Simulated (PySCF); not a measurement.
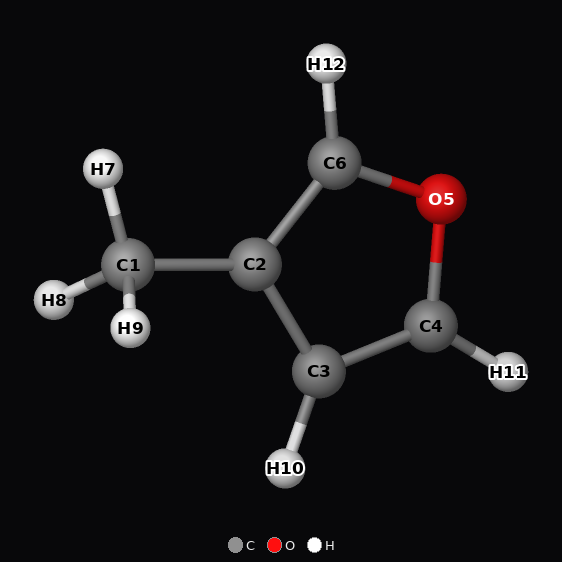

Computed geometry: GFN2-xTB optimisation. No frequency run is at hand to confirm it as a minimum. Properties computed with delta-SCF UKS SCAN, pcX-2 on the ionised atom, pcseg-1 elsewhere, spin-free X2C (PySCF 2.14.0).

Give the core-electron binding energies (to vacuum) of C1 1s, C2 1s, C3 1s, C4 1s, O5 1s, C6 1s.

```csv
atom,level,binding energy (eV)
C1,1s,290.9
C2,1s,290.4
C3,1s,290.2
C4,1s,291.4
O5,1s,539.9
C6,1s,291.2
```

Timing: the PySCF run behind this (12 atoms in its input) needed 45 s on one thread (processor not recorded).
